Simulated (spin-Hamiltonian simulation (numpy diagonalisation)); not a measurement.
# A carbon triplet: spin levels against field

Levels of a spin Hamiltonian for a carbon centre with spin 1 with the field along z. Spin S = 1; g = 2.0028; D = −3430 MHz; E = −657 MHz.

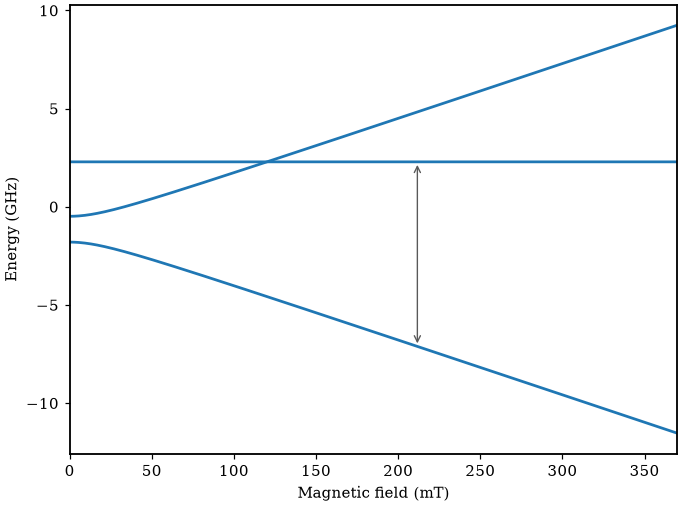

The diagram has 3 levels: 2S + 1 = 3 for the electron spin; the nucleus is left out. At zero field they fall into three groups between 0 and 4090 MHz above the lowest. The splitting is the zero-field splitting of the electron spin. The arrow marks the allowed transition at 9.4 GHz, at 211.7 mT. Levels 2 and 3, counted from below, cross at 120 mT.

Unless a measurement is named, the values are calculated.
